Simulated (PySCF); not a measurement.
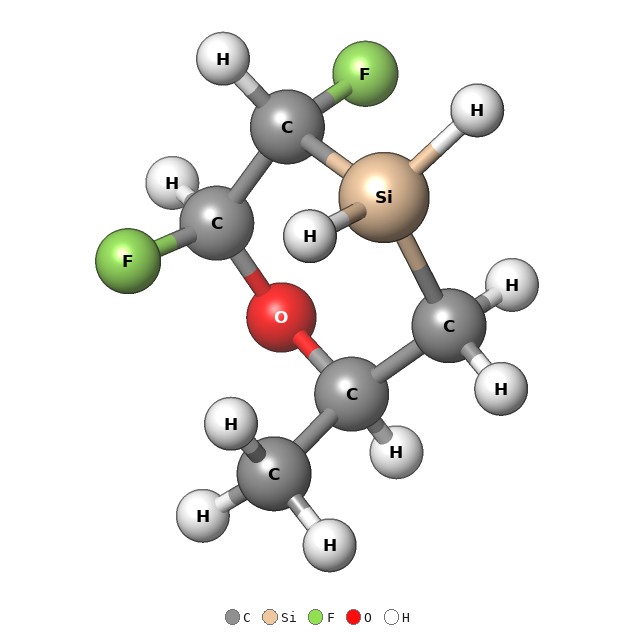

The picture shows a molecular structure as a ball-and-stick model.

Describe the molecule.

The molecule is C₅H₁₀F₂OSi. SMILES: `C[C@@H]1C[SiH2][C@@H](F)[C@H](F)O1`. Independent rings (smallest set): 1 of 6 members. Among its groups: ether, C–F bond, Si–H bond. This geometry has C1 symmetry. Coordination: 5 C tetrahedral; 1 Si tetrahedral; 1 O bent.

The parts below concern this one geometry. Atoms keep their numbers from picture to picture. The computed structure is the end point of a PBE0-D3(BJ)/def2-SVP optimisation. No frequency run is at hand to confirm it as a minimum.

## Excitation

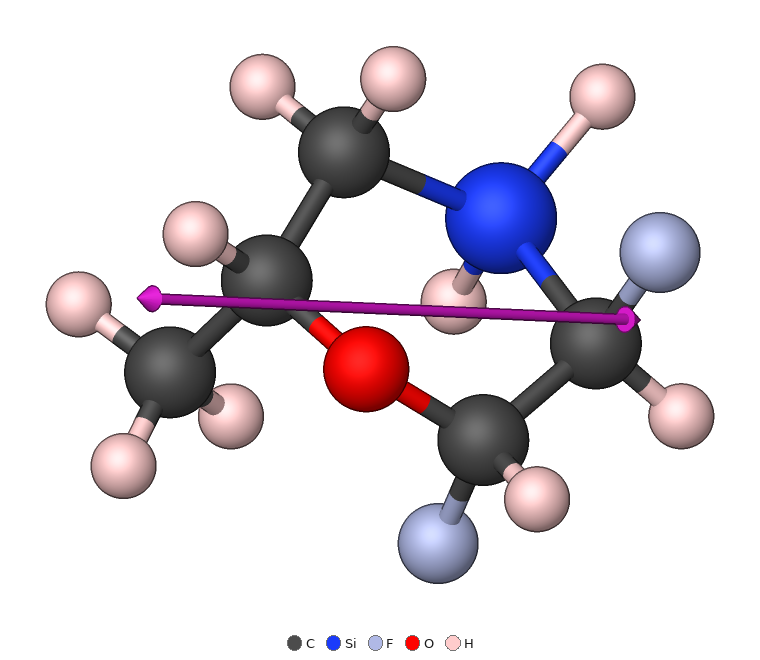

The double arrow shows the direction of the transition dipole to excited singlet state 6 (its length means nothing). No frequency run is at hand to confirm it as a minimum. Properties computed with TDDFT PBE0/def2-SVPD, vertical, gas phase, core orbitals frozen in the response (PySCF 2.14.0).

> Where does the transition lie, and how strong is it?

8.00 eV (155 nm), oscillator strength 0.022, mainly HOMO−1 → LUMO+2 (weight 0.80); transition dipole 0.85 D.

## Ring current

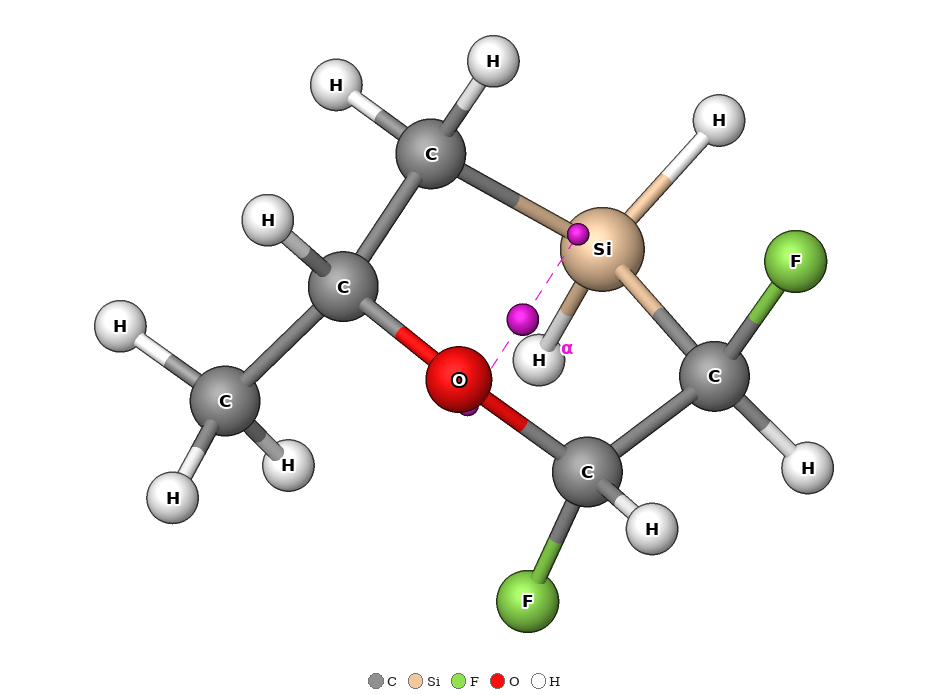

The small points mark where nucleus-independent chemical shifts (NICS) were computed: at the centre of each lettered ring and 1 Å above and below it. No frequency run is at hand to confirm it as a minimum. Level of theory: GIAO ωB97X-D/pcSseg-1 NMR shielding, non-relativistic, gas phase (PySCF 2.14.0).

Give NICS(0), NICS(1) and the out-of-plane component NICS(1)zz for each ring (means of the two sides).

```tsv
ring	members	NICS(0)	NICS(1)	NICS(1)zz
α	C4OSi	−1.0	−1.1	3.2
```

Values in ppm.

> What do the values say about the ring currents?

Ring α: weak, as in a non-aromatic ring. NICS is one index among several.

## NMR shielding

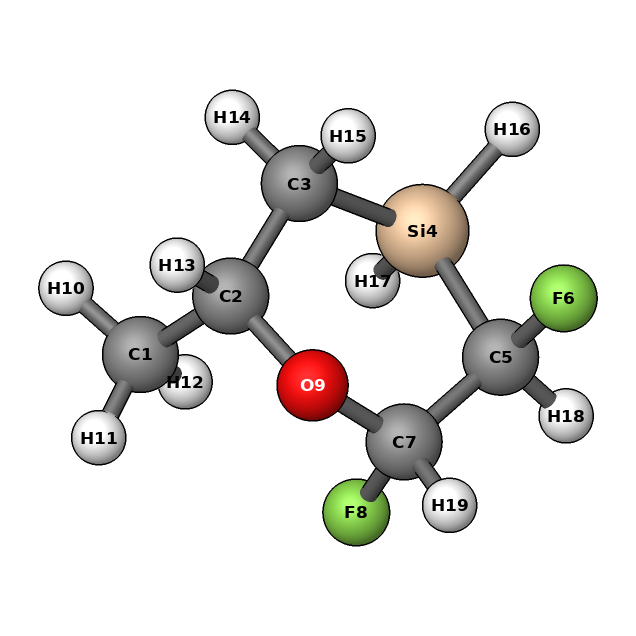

No frequency run is at hand to confirm it as a minimum. Method: GIAO ωB97X-D/pcSseg-1 NMR shielding, non-relativistic, gas phase (PySCF 2.14.0). Principal shieldings σ11 ≤ σ22 ≤ σ33, span Ω = σ33 − σ11, skew κ = 3(σiso − σ22)/Ω.

> Which F atom has the most anisotropic shielding?

F8, with a span of 134 ppm.

Give the shielding tensors of the F atoms.

```json
{"atom": "F6", "σ11": "378.4", "σ22": "435.4", "σ33": "486.0", "σiso": "433.3", "Ω": "107.6", "κ": "−0.06"}
{"atom": "F8", "σ11": "254.4", "σ22": "337.4", "σ33": "388.7", "σiso": "326.9", "Ω": "134.3", "κ": "−0.24"}
```

Shieldings and span in ppm.

Wall times with 19 atoms in the input: wB97X-D/pcSseg-1 NMR shielding, 38 s; PBE0-D3(BJ)/def2-SVP geometry optimisation, 2.5 min; TDDFT PBE0/def2-SVPD, 5.5 min. They ran on one thread of Intel Xeon 6975P-C. This isn't a like-for-like benchmark. The hosts were shared with other jobs.
